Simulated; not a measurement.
# Eu: geometry relaxation (part 1 of 2)

Eu (P6₃/mmc, 4 atoms in the cell), computed with DFT, LDA, PAW with the program's default frozen-core files, scalar-relativistic, spin-polarised.

The structure was built on a prototype by a generator; it need not be a known phase. Its volume is 0.59 times that of the source entry. It belongs to a series of runs on one base structure; here: dhcp relaxed under pressure, PAW files. Figures and captions count atoms from 1; the log counts them from 0 in places.

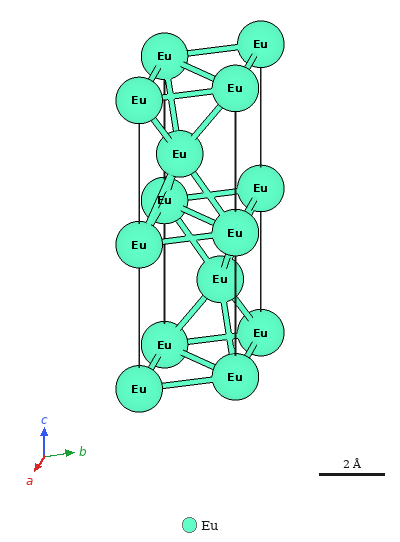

Figure 1. The starting structure (ball-and-stick view of the cell of the calculation, seen at an oblique angle). An atom can appear more than once, as a periodic image. Near neighbours in the periodic cell (some may lie outside the picture): Eu has 12 Eu at 3.07 to 3.08 Å.

Key numbers

```tsv
quantity	value
outcome	converged
space group (tolerance 0.01 Å)	P6₃/mmc (194)
electrons treated	68
free energy	−34260.1469 eV
Fermi energy	19.651 eV
net moment of the cell	27.96 μB
integrated absolute moment	27.96 μB
pressure	22.00 GPa
final volume	82.75 Å³
largest force (length of the vector) at the end	under 0.001 eV/Å
final cell	a = 3.095 Å, b = 3.095 Å, c = 9.975 Å, α = 90.00°, β = 90.00°, γ = 120.00°
hardware	2 threads of AMD EPYC (Zen 5), 32 GiB of memory available, shared host
wall time	20 s (CPU time 39 s)
peak memory	0.6 GiB
```

Notes

The electronic state found may not be the lowest one. Warnings of the run: another magnetic order may lie lower. The cell was relaxed to the target pressure of the input; what is minimised is then the enthalpy E + pV.

Input
```yaml
crystal:
  lattice:
    - [3.0838793624, 0.0, 0.0]
    - [-1.5419396812, 2.67071787, 0.0]
    - [0.0, 0.0, 10.0226079278]
  atoms:
    - { symbol: Eu, position: [0.0, 0.0, 0.0], spin: 7.0 }
    - { symbol: Eu, position: [0.0, 0.0, 0.5], spin: 7.0 }
    - { symbol: Eu, position: [0.3333333333, 0.6666666667, 0.25], spin: 7.0 }
    - { symbol: Eu, position: [0.6666666667, 0.3333333333, 0.75], spin: 7.0 }
magnetization:
  spin_polarized: true
kpoints:
  mp_grid: { grid: [12, 12, 3] }
scf:
  occupations: { method: fermi_dirac, width: 0.1 }
hamiltonian:
  xc: lda
  pseudopotentials: { kind: paw }
output:
  forces: true
  stress: true
  eigenvalues: true
relax:
  f_tol: 0.005
  max_steps: 40
  cell: { p_target: 22.0, stress_tol: 0.03 }
```

Launch command:
```bash
dft run input.yaml --threads 2 --pin off --max-ram 7168MiB --backend cpu --events-out ev --progress --plain --runs-dir out
```

Output
```
band count auto-derived: 59 (N_el = 68.0; filled up to band 34; 58 by the electrons, moments and atoms)
Engine: dft, x86_64-unknown-linux-gnu
Pseudopotentials: kind: paw
Pseudopotential: Eu, paw, valence charge 17, recommended cutoff 420 eV (normal), Eu.paw
Functional definition: SPW92
  exchange = slater_x
  correlation = pw_c
Crystal: 4 atoms, lattice volume = 82.548 Å³
Basis set: ecut = 420 eV, 1593 PW (Γ)
Bands: 59, of which v1, the nominal top of the filled ones, is band 34 counted from 1 (33 counted from 0)
Symmetry: 24 space group operations
Space group: P63/mmc (ITA 194), of the structure as read, at distance tolerance 4.4e-5 Å
Magnetic group: BNS 194.263 (UNI 1493), of the structure as read, at distance tolerance 4.4e-5 Å
k-points: 38 of 432
Non-local potential: Eu, projectors of the file, l = 0: 3, l = 1: 2, l = 2: 2, l = 3: 3
PAW form: soft (Blöchl's): semilocal exchange-correlation on the pseudo side does not see the compensation charge
PAW frozen core: Eu, regenerated for the run's functional, and the local potential with it (the file was generated under x = pbe(κ = 0.804, μ = 0.2195149727645171), c = pbe(β = 0.06672455060314922))
PAW one-centre angular grid: Eu, 590 points (default); XC on 64 Gauss nodes
Initial density: superposition of atomic densities (chi_scale 0.1, normalization cell)
Starting moments: Σ|m| = 28 μB on 4 of 4 sites
Initial wavefunctions: pseudopotential atomic-orbital guess
Functional: x = slater, c = lda
iter 1 solved again at ethr=1.68e-3 eV; its pass at ethr=3.10e-3 eV (dr2=1.14e0 eV) is discarded
SCF iter   1: F=—  HF=-34259.626399 eV  |F-HF|=—  |Δ(HF+E_count)|=         —  Δρ=2.95e-2 (↑2.53e-2 ↓2.95e-2)  dr2=1.15e0  dr2_m=2.88e-1  M=27.165 μB ∫|m|=27.165 μB  β_m=0.30  ethr=1.68e-3  ⟨swp⟩=1.1  Hψ=21114  notcnv=0
Mixer restart at iter 1: flushing history
preconditioner: auto → Kerker (q_TF=auto, 2.642 Å⁻¹)  [metal: Δε(μ)=0.019 eV  Ē_g=11.497 eV  σ=0.100 eV  W_gap=0.05  n_scr=26 (ndim 8)  ℏωp=31.7 eV  f_vac=0.000  D(μ)=11.36/eV (n_scr^D=188)]
spin=Collinear: Kerker preconditioning applied to the charge; magnetization (m = ρ↑ − ρ↓) channel mixes plain (no charge-response kernel on spin).
SCF iter   2: F=—  HF=-34259.461930 eV  |F-HF|=—  |Δ(HF+E_count)|=   1.64e-1  Δρ=2.18e-2 (↑1.61e-2 ↓2.18e-2)  dr2=3.67e-1  dr2_m=1.93e-1  M=27.248 μB ∫|m|=27.248 μB  β_m=0.53  ethr=1.68e-3  ⟨swp⟩=2.0  Hψ=6191  notcnv=0
SCF iter   3: F=—  HF=-34259.595030 eV  |F-HF|=—  |Δ(HF+E_count)|=   1.33e-1  Δρ=9.25e-3 (↑9.25e-3 ↓6.48e-3)  dr2=1.06e-2  dr2_m=4.13e-2  M=27.364 μB ∫|m|=27.364 μB  β_m=0.65  ethr=5.40e-4  ⟨swp⟩=2.6  Hψ=8587  notcnv=0  defer=9
SCF iter   4: F=—  HF=-34259.790116 eV  |F-HF|=—  |Δ(HF+E_count)|=   1.95e-1  Δρ=1.26e-2 (↑1.26e-2 ↓1.95e-3)  dr2=6.34e-2  dr2_m=3.65e-2  M=27.522 μB ∫|m|=27.522 μB  β_m=0.65  ethr=1.56e-5  ⟨swp⟩=2.1  Hψ=8682  notcnv=0  defer=9
SCF iter   5: F=—  HF=-34260.079221 eV  |F-HF|=—  |Δ(HF+E_count)|=   2.89e-1  Δρ=3.28e-3 (↑3.28e-3 ↓1.45e-3)  dr2=7.03e-3  dr2_m=2.45e-3  M=27.773 μB ∫|m|=27.773 μB  β_m=0.82  ethr=1.56e-5  ⟨swp⟩=3.5  Hψ=12633  notcnv=0  defer=9
SCF iter   6: F=—  HF=-34260.111680 eV  |F-HF|=—  |Δ(HF+E_count)|=   3.25e-2  Δρ=2.45e-3 (↑2.45e-3 ↓5.43e-4)  dr2=5.09e-3  dr2_m=1.08e-3  M=27.873 μB ∫|m|=27.873 μB  β_m=0.91  ethr=1.03e-5  ⟨swp⟩=2.0  Hψ=8697  notcnv=0  defer=9
SCF iter   7: F=—  HF=-34260.118178 eV  |F-HF|=—  |Δ(HF+E_count)|=   6.50e-3  Δρ=4.48e-4 (↑4.48e-4 ↓1.33e-4)  dr2=1.61e-4  dr2_m=4.40e-5  M=27.925 μB ∫|m|=27.925 μB  β_m=0.75  ethr=7.48e-6  ⟨swp⟩=2.0  Hψ=8588  notcnv=0  defer=17
SCF iter   8: F=—  HF=-34260.118333 eV  |F-HF|=—  |Δ(HF+E_count)|=   1.55e-4  Δρ=1.33e-4 (↑1.33e-4 ↓8.95e-5)  dr2=1.75e-5  dr2_m=4.43e-6  M=27.934 μB ∫|m|=27.934 μB  β_m=0.79  ethr=2.37e-7  ⟨swp⟩=2.0  Hψ=7066  notcnv=0  defer=19
SCF iter   9: F=—  HF=-34260.118360 eV  |F-HF|=—  |Δ(HF+E_count)|=   2.66e-5  Δρ=5.08e-5 (↑5.08e-5 ↓1.63e-5)  dr2=2.10e-6  dr2_m=4.51e-7  M=27.943 μB ∫|m|=27.943 μB  β_m=0.90  ethr=2.58e-8  ⟨swp⟩=2.0  Hψ=7175  notcnv=0  defer=20
SCF iter  10: F=—  HF=-34260.118365 eV  |F-HF|=—  |Δ(HF+E_count)|=   5.04e-6  Δρ=2.71e-5 (↑2.71e-5 ↓3.67e-6)  dr2=5.81e-7  dr2_m=1.35e-7  M=27.943 μB ∫|m|=27.943 μB  β_m=0.95  ethr=3.09e-9  ⟨swp⟩=2.0  Hψ=7085  notcnv=0  defer=20
SCF iter  11: F=—  HF=-34260.118366 eV  |F-HF|=—  |Δ(HF+E_count)|=   1.06e-6  Δρ=9.65e-6 (↑9.65e-6 ↓1.14e-6)  dr2=5.94e-8  dr2_m=1.82e-8  M=27.942 μB ∫|m|=27.942 μB  β_m=0.97  ethr=8.54e-10  ⟨swp⟩=2.1  Hψ=7185  notcnv=0  defer=20
SCF iter  12: F=—  HF=-34260.118366 eV  |F-HF|=—  |Δ(HF+E_count)|=   1.45e-7  Δρ=1.54e-6 (↑1.54e-6 ↓2.54e-7)  dr2=1.88e-9  dr2_m=4.12e-10  M=27.942 μB ∫|m|=27.942 μB  β_m=0.99  ethr=8.73e-11  ⟨swp⟩=2.0  Hψ=7114  notcnv=0  defer=20
SCF iter  13: F=-34260.118366 eV  HF=-34260.118366 eV  |F-HF|=1.02e-8  |Δ(HF+E_count)|=   5.31e-9  Δρ=3.85e-6 (↑3.85e-6 ↓4.26e-7)  dr2=1.00e-8  dr2_m=2.88e-9  M=27.942 μB ∫|m|=27.942 μB  ethr=2.76e-12  ⟨swp⟩=3.4  Hψ=14287  notcnv=0
SCF 1 converged in 13 iterations: F = -34260.118366 eV  dr2 = 1.00e-8
  greatest PAW one-centre occupation: 1.002 electrons in one spin orbital (limit 2), on the Eu atom at site 3 (counted from 0), in its partial waves of l = 0
relax step   1: F+E_penalty+E_count = -34260.11836619 eV  Δ(F+E_penalty+E_count) = +0.000e0 eV  max|allowed force component| = 3.701e-17 eV/Å  Δτ_max = 0.0000 Å  P = +22.203 GPa  Ω = 82.548 Å³  (13 SCF iters, dr2 threshold 1.00e-7 eV, accepted)
Crystal: 4 atoms, lattice volume = 82.944 Å³
Initial density: handed on by an earlier stage of this run
Starting moments: Σ|m| = 28 μB on 4 of 4 sites; this step starts from the density that it was given
Initial wavefunctions: those handed on with the density
iter 1 solved again at ethr=9.68e-7 eV; its pass at ethr=3.10e-3 eV (dr2=6.58e-4 eV) is discarded
SCF iter   1: F=—  HF=-34260.172223 eV  |F-HF|=—  |Δ(HF+E_count)|=         —  Δρ=2.18e-3 (↑1.77e-3 ↓2.18e-3)  dr2=6.93e-4  dr2_m=2.83e-3  M=27.958 μB ∫|m|=27.958 μB  β_m=0.65  ethr=9.68e-7  ⟨swp⟩=3.3  Hψ=23906  notcnv=0
preconditioner: auto → Kerker (q_TF=auto, 2.639 Å⁻¹)  [metal: Δε(μ)=0.022 eV  Ē_g=11.508 eV  σ=0.100 eV  W_gap=0.06  n_scr=26 (ndim 8)  ℏωp=31.6 eV  f_vac=0.000  D(μ)=6.85/eV (n_scr^D=66)]
spin=Collinear: Kerker preconditioning applied to the charge; magnetization (m = ρ↑ − ρ↓) channel mixes plain (no charge-response kernel on spin).
SCF iter   2: F=—  HF=-34260.173351 eV  |F-HF|=—  |Δ(HF+E_count)|=   1.13e-3  Δρ=9.19e-4 (↑9.19e-4 ↓8.70e-4)  dr2=6.50e-5  dr2_m=5.90e-4  M=27.959 μB ∫|m|=27.959 μB  β_m=0.61  ethr=9.68e-7  ⟨swp⟩=2.2  Hψ=7037  notcnv=0
SCF iter   3: F=—  HF=-34260.173549 eV  |F-HF|=—  |Δ(HF+E_count)|=   1.97e-4  Δρ=3.09e-4 (↑2.64e-4 ↓3.09e-4)  dr2=7.20e-5  dr2_m=4.64e-5  M=27.967 μB ∫|m|=27.967 μB  β_m=0.58  ethr=9.56e-8  ⟨swp⟩=2.0  Hψ=7137  notcnv=0
SCF iter   4: F=—  HF=-34260.173551 eV  |F-HF|=—  |Δ(HF+E_count)|=   2.68e-6  Δρ=6.27e-5 (↑6.27e-5 ↓5.07e-5)  dr2=3.20e-6  dr2_m=1.49e-6  M=27.968 μB ∫|m|=27.968 μB  β_m=0.79  ethr=9.56e-8  ⟨swp⟩=2.1  Hψ=7046  notcnv=0
SCF iter   5: F=—  HF=-34260.173555 eV  |F-HF|=—  |Δ(HF+E_count)|=   3.85e-6  Δρ=2.54e-5 (↑2.54e-5 ↓7.26e-6)  dr2=5.66e-7  dr2_m=8.48e-8  M=27.970 μB ∫|m|=27.970 μB  β_m=0.90  ethr=4.71e-9  ⟨swp⟩=2.4  Hψ=7182  notcnv=0
SCF iter   6: F=—  HF=-34260.173556 eV  |F-HF|=—  |Δ(HF+E_count)|=   6.81e-7  Δρ=2.07e-5 (↑2.07e-5 ↓2.60e-6)  dr2=4.07e-7  dr2_m=7.53e-8  M=27.970 μB ∫|m|=27.970 μB  β_m=0.70  ethr=8.32e-10  ⟨swp⟩=2.0  Hψ=6943  notcnv=0
SCF iter   7: F=—  HF=-34260.173556 eV  |F-HF|=—  |Δ(HF+E_count)|=   2.28e-8  Δρ=6.75e-6 (↑6.75e-6 ↓2.33e-6)  dr2=4.72e-8  dr2_m=8.05e-9  M=27.970 μB ∫|m|=27.970 μB  β_m=0.85  ethr=5.99e-10  ⟨swp⟩=2.2  Hψ=6434  notcnv=0
SCF iter   8: F=-34260.173556 eV  HF=-34260.173556 eV  |F-HF|=2.88e-7  |Δ(HF+E_count)|=   1.17e-7  Δρ=2.06e-5 (↑2.06e-5 ↓2.81e-6)  dr2=2.75e-7  dr2_m=8.50e-8  M=27.969 μB ∫|m|=27.969 μB  ethr=6.94e-11  ⟨swp⟩=2.9  Hψ=14436  notcnv=0
SCF 2 converged in 8 iterations: F = -34260.173556 eV  dr2 = 2.75e-7
relax step   2: F+E_penalty+E_count = -34260.17355580 eV  Δ(F+E_penalty+E_count) = -5.519e-2 eV  max|allowed force component| = 2.035e-16 eV/Å  Δτ_max = 0.0000 Å  P = +21.804 GPa  Ω = 82.944 Å³  energy of the carried Pulay correction = -2.197e-4 eV  (8 SCF iters, dr2 threshold 4.00e-7 eV, accepted)
Crystal: 4 atoms, lattice volume = 82.723 Å³
iter 1 solved again at ethr=1.85e-7 eV; its pass at ethr=3.10e-3 eV (dr2=1.26e-4 eV) is discarded
SCF iter   1: F=—  HF=-34260.143379 eV  |F-HF|=—  |Δ(HF+E_count)|=         —  Δρ=6.55e-4 (↑3.40e-4 ↓6.55e-4)  dr2=1.55e-4  dr2_m=1.68e-4  M=27.963 μB ∫|m|=27.963 μB  β_m=0.65  ethr=1.85e-7  ⟨swp⟩=2.0  Hψ=19995  notcnv=0
preconditioner: auto → Kerker (q_TF=auto, 2.641 Å⁻¹)  [metal: Δε(μ)=0.020 eV  Ē_g=11.510 eV  σ=0.100 eV  W_gap=0.05  n_scr=26 (ndim 8)  ℏωp=31.6 eV  f_vac=0.000  D(μ)=6.85/eV (n_scr^D=66)]
spin=Collinear: Kerker preconditioning applied to the charge; magnetization (m = ρ↑ − ρ↓) channel mixes plain (no charge-response kernel on spin).
SCF iter   2: F=—  HF=-34260.143466 eV  |F-HF|=—  |Δ(HF+E_count)|=   8.69e-5  Δρ=3.60e-4 (↑3.60e-4 ↓2.76e-4)  dr2=4.34e-6  dr2_m=7.55e-5  M=27.963 μB ∫|m|=27.963 μB  β_m=0.51  ethr=1.85e-7  ⟨swp⟩=1.8  Hψ=6364  notcnv=0
SCF iter   3: F=—  HF=-34260.143470 eV  |F-HF|=—  |Δ(HF+E_count)|=   4.42e-6  Δρ=1.66e-4 (↑1.06e-4 ↓1.66e-4)  dr2=7.94e-6  dr2_m=1.30e-5  M=27.960 μB ∫|m|=27.960 μB  β_m=0.57  ethr=6.38e-9  ⟨swp⟩=2.5  Hψ=8335  notcnv=0
SCF iter   4: F=—  HF=-34260.143478 eV  |F-HF|=—  |Δ(HF+E_count)|=   7.71e-6  Δρ=3.46e-5 (↑3.46e-5 ↓1.78e-5)  dr2=4.21e-7  dr2_m=3.46e-7  M=27.959 μB ∫|m|=27.959 μB  β_m=0.78  ethr=6.38e-9  ⟨swp⟩=2.0  Hψ=6941  notcnv=0
SCF iter   5: F=—  HF=-34260.143479 eV  |F-HF|=—  |Δ(HF+E_count)|=   1.39e-6  Δρ=1.57e-5 (↑1.57e-5 ↓2.49e-6)  dr2=1.75e-7  dr2_m=3.93e-8  M=27.958 μB ∫|m|=27.958 μB  β_m=0.89  ethr=6.20e-10  ⟨swp⟩=2.0  Hψ=7105  notcnv=0
SCF iter   6: F=—  HF=-34260.143480 eV  |F-HF|=—  |Δ(HF+E_count)|=   2.72e-7  Δρ=7.38e-6 (↑7.38e-6 ↓1.39e-6)  dr2=4.10e-8  dr2_m=1.09e-8  M=27.958 μB ∫|m|=27.958 μB  β_m=0.90  ethr=2.57e-10  ⟨swp⟩=2.0  Hψ=6967  notcnv=0
SCF iter   7: F=—  HF=-34260.143480 eV  |F-HF|=—  |Δ(HF+E_count)|=   3.07e-8  Δρ=4.44e-6 (↑4.44e-6 ↓8.30e-7)  dr2=1.55e-8  dr2_m=4.07e-9  M=27.958 μB ∫|m|=27.958 μB  β_m=0.72  ethr=6.03e-11  ⟨swp⟩=2.1  Hψ=6997  notcnv=0
SCF iter   8: F=-34260.143480 eV  HF=-34260.143480 eV  |F-HF|=3.42e-8  |Δ(HF+E_count)|=   1.31e-8  Δρ=7.54e-6 (↑7.54e-6 ↓1.14e-6)  dr2=3.45e-8  dr2_m=1.17e-8  M=27.958 μB ∫|m|=27.958 μB  ethr=2.28e-11  ⟨swp⟩=2.4  Hψ=14350  notcnv=0
SCF 3 converged in 8 iterations: F = -34260.143480 eV  dr2 = 3.45e-8
relax step   3: F+E_penalty+E_count = -34260.14347976 eV  Δ(F+E_penalty+E_count) = +3.008e-2 eV  max|allowed force component| = 3.816e-17 eV/Å  Δτ_max = 0.0000 Å  P = +22.024 GPa  Ω = 82.723 Å³  energy of the carried Pulay correction = -9.716e-5 eV  (8 SCF iters, dr2 threshold 1.01e-7 eV, accepted)
Crystal: 4 atoms, lattice volume = 82.747 Å³
iter 1 solved again at ethr=2.41e-9 eV; its pass at ethr=3.10e-3 eV (dr2=1.64e-6 eV) is discarded
SCF iter   1: F=—  HF=-34260.146733 eV  |F-HF|=—  |Δ(HF+E_count)|=         —  Δρ=8.86e-5 (↑6.10e-5 ↓8.86e-5)  dr2=2.01e-6  dr2_m=3.89e-6  M=27.959 μB ∫|m|=27.959 μB  β_m=0.65  ethr=2.41e-9  ⟨swp⟩=3.5  Hψ=23705  notcnv=0
preconditioner: auto → Kerker (q_TF=auto, 2.640 Å⁻¹)  [metal: Δε(μ)=0.018 eV  Ē_g=11.510 eV  σ=0.100 eV  W_gap=0.04  n_scr=26 (ndim 8)  ℏωp=31.6 eV  f_vac=0.000  D(μ)=6.85/eV (n_scr^D=66)]
spin=Collinear: Kerker preconditioning applied to the charge; magnetization (m = ρ↑ − ρ↓) channel mixes plain (no charge-response kernel on spin).
SCF iter   2: F=—  HF=-34260.146734 eV  |F-HF|=—  |Δ(HF+E_count)|=   1.72e-6  Δρ=4.37e-5 (↑4.37e-5 ↓3.62e-5)  dr2=9.52e-8  dr2_m=1.18e-6  M=27.959 μB ∫|m|=27.959 μB  β_m=0.55  ethr=2.41e-9  ⟨swp⟩=2.2  Hψ=6782  notcnv=0
SCF iter   3: F=—  HF=-34260.146735 eV  |F-HF|=—  |Δ(HF+E_count)|=   1.64e-7  Δρ=1.91e-5 (↑1.30e-5 ↓1.91e-5)  dr2=1.34e-7  dr2_m=1.75e-7  M=27.959 μB ∫|m|=27.959 μB  β_m=0.58  ethr=1.40e-10  ⟨swp⟩=2.1  Hψ=7290  notcnv=0
SCF iter   4: F=—  HF=-34260.146735 eV  |F-HF|=—  |Δ(HF+E_count)|=   8.11e-8  Δρ=4.15e-6 (↑4.15e-6 ↓2.14e-6)  dr2=7.55e-9  dr2_m=4.94e-9  M=27.959 μB ∫|m|=27.959 μB  β_m=0.79  ethr=1.40e-10  ⟨swp⟩=2.1  Hψ=7098  notcnv=0
SCF iter   5: F=—  HF=-34260.146735 eV  |F-HF|=—  |Δ(HF+E_count)|=   1.68e-8  Δρ=1.60e-6 (↑1.60e-6 ↓3.32e-7)  dr2=2.13e-9  dr2_m=3.62e-10  M=27.959 μB ∫|m|=27.959 μB  β_m=0.90  ethr=1.11e-11  ⟨swp⟩=2.0  Hψ=7039  notcnv=0
SCF iter   6: F=—  HF=-34260.146735 eV  |F-HF|=—  |Δ(HF+E_count)|=   2.23e-9  Δρ=1.03e-6 (↑1.03e-6 ↓1.33e-7)  dr2=8.88e-10  dr2_m=1.98e-10  M=27.959 μB ∫|m|=27.959 μB  β_m=0.69  ethr=3.14e-12  ⟨swp⟩=2.0  Hψ=6951  notcnv=0
SCF iter   7: F=—  HF=-34260.146735 eV  |F-HF|=—  |Δ(HF+E_count)|=  3.64e-11  Δρ=4.67e-7 (↑4.67e-7 ↓1.16e-7)  dr2=1.79e-10  dr2_m=4.17e-11  M=27.959 μB ∫|m|=27.959 μB  β_m=0.84  ethr=1.31e-12  ⟨swp⟩=2.1  Hψ=6432  notcnv=0
SCF iter   8: F=-34260.146735 eV  HF=-34260.146735 eV  |F-HF|=5.60e-10  |Δ(HF+E_count)|=  3.93e-10  Δρ=9.53e-7 (↑9.53e-7 ↓1.38e-7)  dr2=5.56e-10  dr2_m=1.84e-10  M=27.959 μB ∫|m|=27.959 μB  ethr=1.00e-12  ⟨swp⟩=2.4  Hψ=13326  notcnv=0
SCF 4 converged in 8 iterations: F = -34260.146735 eV  dr2 = 5.56e-10
```
